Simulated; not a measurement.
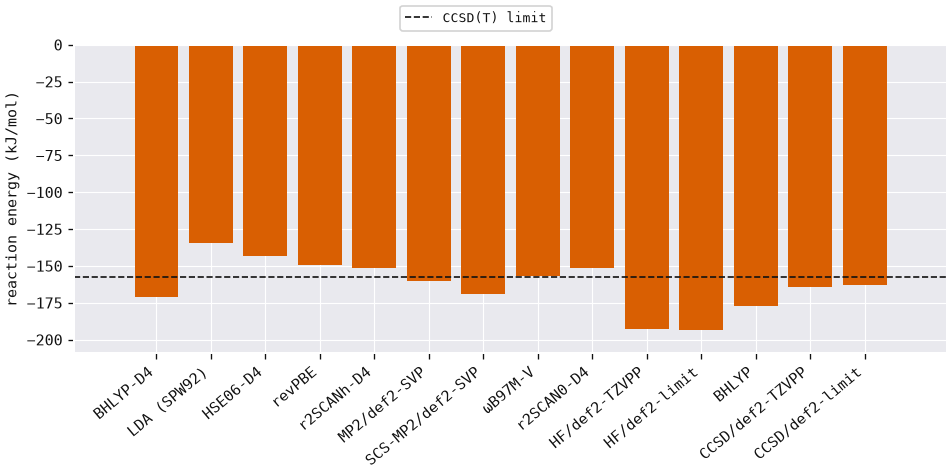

Electronic reaction energy of C₃H₈Si (CC(C)[SiH]) [singlet] + CH₄O (CO) → CH₄OSi (CO[SiH]) [singlet] + C₃H₈ (CCC) (SMILES in brackets) at several levels (functionals in def2-TZVPP unless a basis is named), isolated molecules at PBE0-D4 triple-zeta geometries, minima by their frequencies, no zero-point or thermal terms. The line is frozen-core CCSD(T) at the basis limit (MP2 extrapolated from triple and quadruple zeta, plus CCSD(T) less MP2 in a smaller set). No dispersion term is added to revPBE and BHLYP. The distance of MP2/def2-SVP, SCS-MP2/def2-SVP and CCSD/def2-TZVPP to the limit includes basis error.

Q: What range do the values span, the line included?

A: From −193.8 kJ/mol (HF/def2-limit) to −134.5 kJ/mol (LDA (SPW92)).

Q: What do zero-point energy and temperature add?

A: Zero-point change 3.2 kJ/mol; at 298.15 K and 1 bar the CCSD(T) limit plus thermal terms gives an enthalpy of reaction of −154.5 and a free energy of −155.0 kJ/mol (harmonic PBE0-D4 modes, ideal gas).
